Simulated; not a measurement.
System: RbAsS$_{3}$.

```yaml
crystal:
  lattice:
    - [-3.44328, 3.44328, 4.86945]
    - [3.44328, -3.44328, 4.86945]
    - [3.44328, 3.44328, -4.86945]
  atoms:
    - { symbol: Rb, position: [0.75000, 0.25000, 0.50000] }
    - { symbol: Rb, position: [0.25000, 0.75000, 0.50000] }
    - { symbol: As, position: [0.00000, 0.00000, 0.00000] }
    - { symbol: As, position: [0.50000, 0.50000, 0.00000] }
    - { symbol: S, position: [0.75002, 0.25002, 0.00004] }
    - { symbol: S, position: [0.25002, 0.24998, 0.50000] }
    - { symbol: S, position: [0.74998, 0.75002, 0.50000] }
    - { symbol: S, position: [0.24998, 0.74998, 0.99996] }
    - { symbol: S, position: [0.75000, 0.75000, 0.00000] }
    - { symbol: S, position: [0.25000, 0.25000, 0.00000] }
```

Space group Pm-3m (the run itself found I4/mcm); a cell that goes back to a database of computed crystals (as listed there, or changed since), not necessarily the ambient phase; started from the SrTiO3-140 prototype, which need not be the ambient phase.

All numbers below come from DFT, r2SCAN+rVV10, plane waves, PAW.

Q: What will maps of the valence pseudo-density and electron localisation function show?

A: As–S (2.43 Å): the density is about 0.5 e/Å³ at the midpoint; the ELF peaks at about 0.75 between the atoms.
Rb–S (3.44 Å): ρ at the midpoint is about 0.07 e/Å³; the ELF peaks at about 0.90 in the valence shell of S, 0.9 Å from its nucleus, and drops to about 0.05 between the two atoms: an ionic contact with no shared pair.

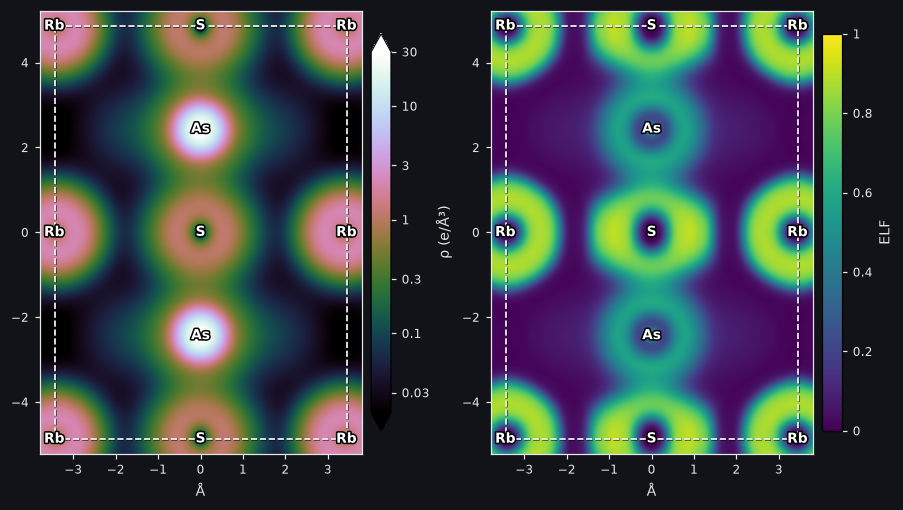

Computed valence pseudo-density and electron localisation function on the (110) plane of the calculation cell, in this order. 

In a PAW calculation such maps are meaningful between the atoms, not at the nuclei.

Cost: the r2SCAN+rVV10 single point behind this (10 atoms in its input) needed 19 s on 4 threads of Arm Neoverse V2, with a peak memory of 1.8 GiB. Command: `dft run input.yaml --threads 4 --pin off --max-ram 4608MiB --backend cpu --events-out ev --progress --plain --runs-dir out`. The host was shared, and the program was a development build.
